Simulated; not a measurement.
Run report: Ag$_{3}$S$_{2}$, geometry relaxation (part 1 of 2)

System: Ag$_{3}$S$_{2}$ (5 atoms in the cell).
Method: DFT PBE, scalar-relativistic, plane waves, PAW, no spin polarisation.

The structure was built on a prototype by a generator; it need not be a known phase. It belongs to a series of runs on one base structure; here: A-type sesquioxide type (P-3m1, No. 164). Figures and captions count atoms from 1; the log counts them from 0 in places.

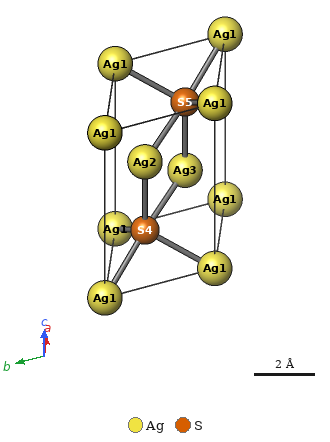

*The starting structure (ball-and-stick view of the cell of the calculation, seen at an oblique angle; atoms are numbered from 1 in the order of the input).*

## Input file
```yaml
crystal:
  lattice:
    - [4.0788335358, 0.0, 0.0]
    - [-2.0394167679, 3.5323734598, 0.0]
    - [0.0, 0.0, 6.7648564741]
  atoms:
    - { symbol: Ag, position: [0.0, 0.0, 0.0] }
    - { symbol: Ag, position: [0.3333333333, 0.6666666667, 0.6248747073] }
    - { symbol: Ag, position: [0.6666666667, 0.3333333333, 0.3751252927] }
    - { symbol: S, position: [0.3333333333, 0.6666666667, 0.2117057634] }
    - { symbol: S, position: [0.6666666667, 0.3333333333, 0.7882942366] }
basis:
  ecutwfc: 420
kpoints:
  mp_grid: { grid: [12, 12, 6] }
hamiltonian:
  xc: pbe
scf:
  occupations: { method: gaussian, width: 0.1 }
output:
  forces: true
  stress: true
  eigenvalues: true
relax:
  adjacent_minimum: "off"
  f_tol: 0.01
  max_steps: 80
  cell: { stress_tol: 0.05 }
```

Hardware: 1 thread of Arm Neoverse V1, 24 GiB of memory available, shared host.

Run as:
```bash
dft run input.yaml --threads 1 --pin off --max-ram 2560MiB --backend cpu --events-out ev --progress --plain --runs-dir out
```

## The program's output
```
Engine: dft, aarch64-unknown-linux-gnu
Pseudopotentials: kind: paw
Pseudopotential: Ag, paw, valence charge 19, recommended cutoff 420 eV (normal), Ag.paw
Pseudopotential: S, paw, valence charge 6, recommended cutoff 420 eV (normal), S.paw
Functional definition: PBE
  parameter kappa = 0.804
  parameter beta = 0.06672455060314922
  exchange = pbe_x(kappa = kappa, mu = beta*pi^2/3)
  correlation = pbe_c(beta = beta)
Crystal: 5 atoms, lattice volume = 97.468 Å³
Basis set: ecut = 420 eV, 1919 PW (Γ), exchange–correlation on 60×60×96 points (8 copies of the dense FFT grid, shifted against one another)
Bands: 42, of which v1, the nominal top of the filled ones, is band 35 counted from 1 (34 counted from 0)
Symmetry: 12 space group operations
Space group: P-3m1 (ITA 164), of the structure as read, at distance tolerance 4.6e-5 Å
k-points: 100 of 864
Non-local potential: Ag, projectors of the file, l = 0: 3, l = 1: 2, l = 2: 2, l = 3: 1
Non-local potential: S, projectors of the file, l = 0: 2, l = 1: 2, l = 2: 2
PAW form: soft (Blöchl's): semilocal exchange-correlation on the pseudo side does not see the compensation charge
PAW one-centre angular grid: Ag, 590 points (default); XC on 64 Gauss nodes
PAW one-centre angular grid: S, 110 points (default); XC on 64 Gauss nodes
Initial density: superposition of atomic densities (neutral atoms: chi_scale 0, normalization atom), corrected by the library's trained network
Initial wavefunctions: pseudopotential atomic-orbital guess
Functional: x = pbe(κ = 0.804, μ = 0.2195149727645171), c = pbe(β = 0.06672455060314922)
SCF iter   1: F=—  HF=-24575.473926 eV  |F-HF|=—  |Δ(HF+E_count)|=         —  Δρ=4.19e-3  dr2=1.49e-2  ethr=1.77e-3  ⟨swp⟩=6.3  Hψ=15003  notcnv=0  defer=4
preconditioner: auto → LDOS  [metal: Δε(μ)=0.006 eV  Ē_g=9.249 eV  σ=0.100 eV  W_gap=0.03  n_scr=34 (ndim 8)  ℏωp=25.2 eV  f_vac=0.030  D(μ)=2.00/eV (n_scr^D=10)  β→1.0]
SCF iter   2: F=—  HF=-24575.474132 eV  |F-HF|=—  |Δ(HF+E_count)|=   2.06e-4  Δρ=2.44e-3  dr2=1.12e-2  ethr=2.16e-5  ⟨swp⟩=2.1  Hψ=7269  notcnv=0  defer=8
SCF iter   3: F=—  HF=-24575.471351 eV  |F-HF|=—  |Δ(HF+E_count)|=   2.78e-3  Δρ=7.59e-4  dr2=8.72e-4  ethr=1.63e-5  ⟨swp⟩=2.0  Hψ=6045  notcnv=0  defer=8
SCF iter   4: F=—  HF=-24575.471125 eV  |F-HF|=—  |Δ(HF+E_count)|=   2.26e-4  Δρ=1.96e-4  dr2=6.12e-5  ethr=1.26e-6  ⟨swp⟩=2.1  Hψ=6083  notcnv=0  defer=8
SCF iter   5: F=—  HF=-24575.471155 eV  |F-HF|=—  |Δ(HF+E_count)|=   3.02e-5  Δρ=7.49e-5  dr2=6.79e-6  ethr=8.88e-8  ⟨swp⟩=2.0  Hψ=6197  notcnv=0  defer=8
SCF iter   6: F=—  HF=-24575.471154 eV  |F-HF|=—  |Δ(HF+E_count)|=   1.24e-6  Δρ=1.49e-5  dr2=2.17e-7  ethr=9.85e-9  ⟨swp⟩=2.0  Hψ=5743  notcnv=0  defer=8
SCF iter   7: F=-24575.471154 eV  HF=-24575.471154 eV  |F-HF|=1.09e-8  |Δ(HF+E_count)|=   2.01e-8  Δρ=4.89e-6  dr2=2.07e-8  ethr=1.45e-10  ⟨swp⟩=8.2  Hψ=17087  notcnv=0
SCF 1 converged in 7 iterations: F = -24575.471154 eV  dr2 = 2.07e-8
  greatest PAW one-centre occupation: 1.000 electrons in one spin orbital (limit 2), on the Ag atom at site 2 (counted from 0), in its partial waves of l = 0
relax step   1: F+E_penalty+E_count = -24575.47115396 eV  Δ(F+E_penalty+E_count) = +0.000e0 eV  max|allowed force component| = 2.902e-2 eV/Å  Δτ_max = 0.0000 Å  P = -0.101 GPa  Ω = 97.468 Å³  (7 SCF iters, dr2 threshold 1.00e-7 eV, accepted)
Crystal: 5 atoms, lattice volume = 97.329 Å³
Basis set: ecut = 420 eV, 1907 PW (Γ), exchange–correlation on 60×60×96 points (8 copies of the dense FFT grid, shifted against one another)
Initial density: handed on by an earlier stage of this run
Initial wavefunctions: those handed on with the density
iter 1 solved again at ethr=1.44e-7 eV; its pass at ethr=3.10e-3 eV (dr2=9.94e-5 eV) is discarded
SCF iter   1: F=—  HF=-24575.471543 eV  |F-HF|=—  |Δ(HF+E_count)|=         —  Δρ=3.35e-4  dr2=9.66e-5  ethr=1.44e-7  ⟨swp⟩=2.6  Hψ=18173  notcnv=0
preconditioner: auto → LDOS  [metal: Δε(μ)=0.043 eV  Ē_g=9.257 eV  σ=0.100 eV  W_gap=0.23  n_scr=34 (ndim 8)  ℏωp=25.2 eV  f_vac=0.029  D(μ)=2.17/eV (n_scr^D=10)  β→1.0]
SCF iter   2: F=—  HF=-24575.471567 eV  |F-HF|=—  |Δ(HF+E_count)|=   2.47e-5  Δρ=1.28e-4  dr2=1.62e-5  ethr=1.40e-7  ⟨swp⟩=2.0  Hψ=6230  notcnv=0
SCF iter   3: F=—  HF=-24575.471564 eV  |F-HF|=—  |Δ(HF+E_count)|=   3.44e-6  Δρ=7.96e-5  dr2=6.59e-6  ethr=2.35e-8  ⟨swp⟩=2.0  Hψ=7644  notcnv=0
SCF iter   4: F=—  HF=-24575.471562 eV  |F-HF|=—  |Δ(HF+E_count)|=   1.72e-6  Δρ=3.06e-5  dr2=8.98e-7  ethr=9.54e-9  ⟨swp⟩=2.0  Hψ=6178  notcnv=0
SCF iter   5: F=-24575.471562 eV  HF=-24575.471562 eV  |F-HF|=5.63e-8  |Δ(HF+E_count)|=   2.16e-7  Δρ=8.24e-6  dr2=6.46e-8  ethr=1.83e-10  ⟨swp⟩=2.8  Hψ=14737  notcnv=0
SCF 2 converged in 5 iterations: F = -24575.471562 eV  dr2 = 6.46e-8
relax step   2: F+E_penalty+E_count = -24575.47156204 eV  Δ(F+E_penalty+E_count) = -4.081e-4 eV  max|allowed force component| = 4.304e-3 eV/Å  Δτ_max = 0.0052 Å  P = +0.043 GPa  Ω = 97.329 Å³  energy of the carried Pulay correction = +3.930e-5 eV  (5 SCF iters, dr2 threshold 1.27e-7 eV, accepted)
Crystal: 5 atoms, lattice volume = 97.351 Å³
iter 1 solved again at ethr=2.53e-8 eV; its pass at ethr=3.10e-3 eV (dr2=1.75e-5 eV) is discarded
SCF iter   1: F=—  HF=-24575.471623 eV  |F-HF|=—  |Δ(HF+E_count)|=         —  Δρ=6.41e-5  dr2=2.86e-6  ethr=2.53e-8  ⟨swp⟩=3.0  Hψ=18509  notcnv=0
preconditioner: auto → LDOS  [metal: Δε(μ)=0.045 eV  Ē_g=9.257 eV  σ=0.100 eV  W_gap=0.24  n_scr=34 (ndim 8)  ℏωp=25.2 eV  f_vac=0.029  D(μ)=2.18/eV (n_scr^D=22)  β→1.0]
SCF iter   2: F=—  HF=-24575.471657 eV  |F-HF|=—  |Δ(HF+E_count)|=   3.40e-5  Δρ=2.09e-5  dr2=3.98e-7  ethr=4.15e-9  ⟨swp⟩=2.0  Hψ=6653  notcnv=0
SCF iter   3: F=—  HF=-24575.471657 eV  |F-HF|=—  |Δ(HF+E_count)|=   7.01e-8  Δρ=1.23e-5  dr2=2.01e-7  ethr=5.77e-10  ⟨swp⟩=2.0  Hψ=7345  notcnv=0
SCF iter   4: F=-24575.471656 eV  HF=-24575.471656 eV  |F-HF|=1.55e-8  |Δ(HF+E_count)|=   5.81e-8  Δρ=4.51e-6  dr2=1.94e-8  ethr=2.95e-11  ⟨swp⟩=3.0  Hψ=16509  notcnv=0
SCF 3 converged in 4 iterations: F = -24575.471656 eV  dr2 = 1.94e-8
relax step   3: F+E_penalty+E_count = -24575.47165643 eV  Δ(F+E_penalty+E_count) = -9.438e-5 eV  max|allowed force component| = 1.966e-3 eV/Å  Δτ_max = 0.0005 Å  P = +0.025 GPa  Ω = 97.351 Å³  energy of the carried Pulay correction = +3.317e-5 eV  (4 SCF iters, dr2 threshold 2.03e-8 eV, accepted)
Crystal: 5 atoms, lattice volume = 97.363 Å³
iter 1 solved again at ethr=7.20e-8 eV; its pass at ethr=3.10e-3 eV (dr2=4.97e-5 eV) is discarded
SCF iter   1: F=—  HF=-24575.471701 eV  |F-HF|=—  |Δ(HF+E_count)|=         —  Δρ=1.10e-4  dr2=7.18e-6  ethr=7.20e-8  ⟨swp⟩=3.1  Hψ=18653  notcnv=0
preconditioner: auto → LDOS  [metal: Δε(μ)=0.044 eV  Ē_g=9.254 eV  σ=0.100 eV  W_gap=0.24  n_scr=34 (ndim 8)  ℏωp=25.2 eV  f_vac=0.029  D(μ)=2.21/eV (n_scr^D=22)  β→1.0]
SCF iter   2: F=—  HF=-24575.471722 eV  |F-HF|=—  |Δ(HF+E_count)|=   2.04e-5  Δρ=4.22e-5  dr2=1.48e-6  ethr=1.04e-8  ⟨swp⟩=2.0  Hψ=7309  notcnv=0
SCF iter   3: F=—  HF=-24575.471721 eV  |F-HF|=—  |Δ(HF+E_count)|=   3.86e-7  Δρ=1.96e-5  dr2=3.99e-7  ethr=2.14e-9  ⟨swp⟩=2.0  Hψ=7345  notcnv=0
SCF iter   4: F=—  HF=-24575.471721 eV  |F-HF|=—  |Δ(HF+E_count)|=   1.13e-7  Δρ=6.65e-6  dr2=4.21e-8  ethr=5.78e-10  ⟨swp⟩=2.0  Hψ=6222  notcnv=0
SCF iter   5: F=-24575.471721 eV  HF=-24575.471721 eV  |F-HF|=2.18e-9  |Δ(HF+E_count)|=   1.31e-8  Δρ=1.63e-6  dr2=2.75e-9  ethr=1.06e-11  ⟨swp⟩=3.0  Hψ=15197  notcnv=0
SCF 4 converged in 5 iterations: F = -24575.471721 eV  dr2 = 2.75e-9
relax step   4: F+E_penalty+E_count = -24575.47172107 eV  Δ(F+E_penalty+E_count) = -6.464e-5 eV  max|allowed force component| = 2.101e-3 eV/Å  Δτ_max = 0.0006 Å  P = +0.004 GPa  Ω = 97.363 Å³  energy of the carried Pulay correction = +2.966e-5 eV  (5 SCF iters, dr2 threshold 7.28e-9 eV, accepted)
Basis set: ecut = 420 eV, 1919 PW (Γ), exchange–correlation on 60×60×90 points (8 copies of the dense FFT grid, shifted against one another)
Initial wavefunctions: pseudopotential atomic-orbital guess (no wavefunctions were taken with the density)
iter 1 solved again at ethr=6.24e-8 eV; its pass at ethr=3.10e-3 eV (dr2=4.31e-5 eV) is discarded
SCF iter   1: F=—  HF=-24575.471779 eV  |F-HF|=—  |Δ(HF+E_count)|=         —  Δρ=1.05e-5  dr2=2.31e-8  ethr=6.24e-8  ⟨swp⟩=3.1  Hψ=25382  notcnv=0
SCF iter   2: F=—  HF=-24575.471684 eV  |F-HF|=—  |Δ(HF+E_count)|=   9.47e-5  Δρ=3.22e-6  dr2=7.38e-9  ethr=3.34e-11  ⟨swp⟩=3.0  Hψ=8277  notcnv=0
SCF iter   3: F=—  HF=-24575.471684 eV  |F-HF|=—  |Δ(HF+E_count)|=   1.95e-9  Δρ=1.12e-6  dr2=1.36e-9  ethr=1.07e-11  ⟨swp⟩=2.0  Hψ=7645  notcnv=0
SCF iter   4: F=-24575.471684 eV  HF=-24575.471684 eV  |F-HF|=0.00e0  |Δ(HF+E_count)|=  2.26e-10  Δρ=2.66e-7  dr2=4.00e-11  ethr=1.00e-12  ⟨swp⟩=3.4  Hψ=18368  notcnv=0
SCF 5 converged in 4 iterations: F = -24575.471684 eV  dr2 = 4.00e-11
relax step   5: F+E_penalty+E_count = -24575.47168398 eV  Δ(F+E_penalty+E_count) = +3.708e-5 eV  max|allowed force component| = 2.132e-3 eV/Å  Δτ_max = 0.0000 Å  P = +0.004 GPa  Ω = 97.363 Å³  stress off target by 4.18e-3 GPa  SCF on the basis re-selected at this cell (its energy is not comparable with the rows above)  (4 SCF iters)
```

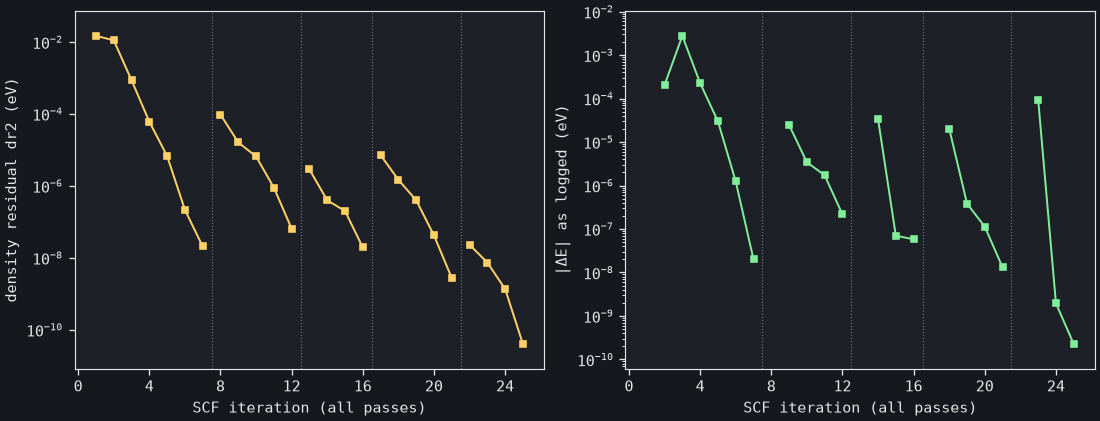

*Convergence of the self-consistent field: density residual dr2 and size of the energy change against the SCF iteration. The dotted lines part the SCF passes of the relaxation: geometry steps, rejected trials and re-solves on a re-selected basis.*

The 5 passes take 4 to 7 iterations each, 25 in all.

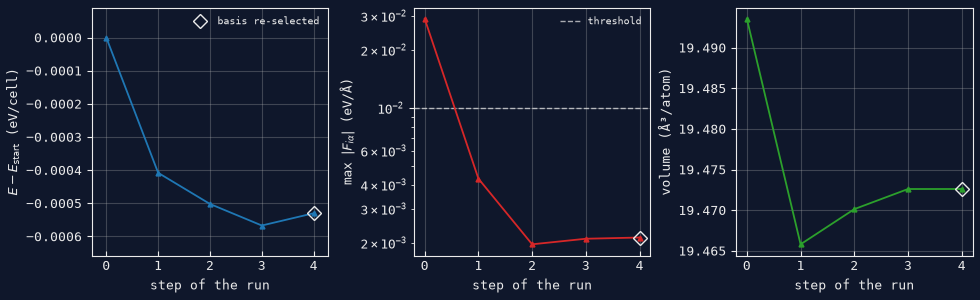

*Progress of the relaxation, step by step (the first geometry is step 0 here and step 1 in the log).*

The largest moves relative to the cell, 0.005 Å, are those of Ag2, Ag3, S4 and S5. By element the largest moves are Ag 0.005 Å, S 0.005 Å. The volume changes by −0.1 %, with a = b 4.079 → 4.086 Å (+0.2 %), c 6.765 → 6.732 Å (−0.5 %). Distances before and after: Ag2–S4 2.795 → 2.772 Å. The space group stays P-3m1 (No. 164). Over 3 geometry steps the energy falls by 0.6 meV per cell of the calculation. Largest force component: 0.029 eV/Å at the start, 0.0021 eV/Å at the end. The pressure goes from −0.10 to 0.00 GPa. A last SCF at the same geometry on a re-selected plane-wave basis shifts the energy by +0.0 meV per cell of the calculation. (Atoms are counted from 1 in the order of the input.)

Time and hardware: the PBE cell relaxation behind this (5 atoms in its input) took 1.8 min on one thread of Arm Neoverse V1. The machine was shared with other jobs. The program was a development build.
